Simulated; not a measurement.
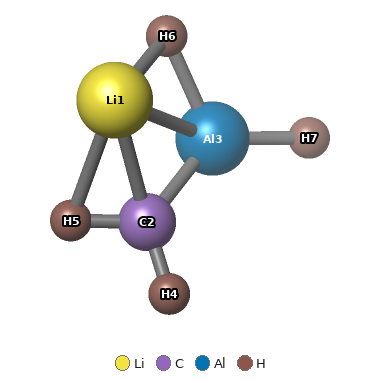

The system is CH₄AlLi (SMILES [Li][CH2][AlH2]) with the probe Li+; the picture shows it without the atoms that are moved over the map. 
- The probe is moved over the plane through the molecule's long axis and the normal of its main plane.
- The first coordinate is: x of the probe's Li atom; the second: z of the probe's Li atom.
- Nothing is relaxed (molecule and probe rigid).
- The grid has 15 × 11 points. At 29 points there is no value (left out of the scan, as a rule where atoms come close).
- Points are written as (first, second).
- All energies are given in kJ/mol relative to molecule and probe far apart, each relaxed in its own basis (no counterpoise correction).
- Energies and slopes of some neighbouring points disagree (a jump in structure or state, or too coarse a mesh).
- Computed with an electronic-structure code, RKS r2SCAN-D4/def2-TZVP.

Range: x of the probe's Li atom from −6.02 to 6.02 Å; z of the probe's Li atom from −4.30 to 4.30 Å.

Question: Predict the map.

Answer: The lowest grid point is at (−3.44 Å, −1.72 Å) [nearest 1 H at 1.81 Å], −112 kJ/mol from molecule and probe far apart, each relaxed in its own basis (no counterpoise correction). The highest grid point, (2.58 Å, 1.72 Å) [nearest 1 Li at 2.18 Å], lies 247 kJ/mol above the lowest.

```csv
"z of the probe's Li atom ↓, x of the probe's Li atom →",−6.02,−5.16,−4.30,−3.44,−2.58,−1.72,−0.86,0.00,0.86,1.72,2.58,3.44,4.30,5.16,6.02
4.30,−15,−18,−22,−28,−34,−37,−35,−25,−8,10,22,27,27,25,23
3.44,−19,−24,−32,−43,−56,−65,−65,−48,−16,16,35,41,38,33,28
2.58,−24,−33,−46,−64,−78,−84,−86,−69,−14,43,67,64,52,42,34
1.72,−30,−43,−64,−84,−62,–,–,2,–,–,135,92,62,47,37
0.86,−36,−55,−85,−98,–,–,–,–,–,–,–,125,69,48,38
0.00,−40,−64,−102,−91,–,–,–,–,–,–,–,133,65,45,37
−0.86,−41,−65,−104,−89,–,–,–,–,–,–,–,91,50,39,34
−1.72,−38,−58,−89,−112,−70,–,–,0,–,–,60,40,33,31,29
−2.58,−33,−46,−65,−86,−95,−92,−93,−94,−69,−29,−1,13,21,25,24
−3.44,−27,−35,−45,−55,−63,−68,−71,−69,−54,−32,−10,6,15,20,20
−4.30,−22,−26,−31,−36,−39,−42,−42,−39,−31,−18,−5,6,13,16,16
```

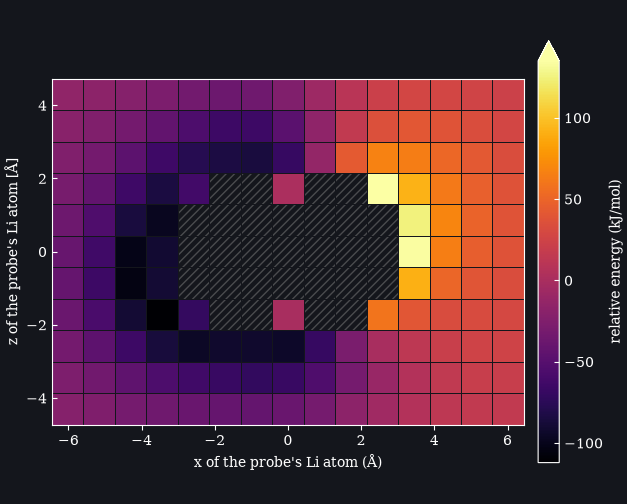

In the figure: one coloured cell a grid point, one colour for all values above the top of the scale, hatched blanks where no value was computed.

Each point was launched as `dft run input.yaml --threads 1 --pin off --max-ram 2560MiB --backend cpu --events-out ev --progress --plain --runs-dir out`. The whole map (136 points run) took 8.3 min on 1 thread of Intel(R) Xeon(R) 6975P-C (Granite Rapids), on a shared host.
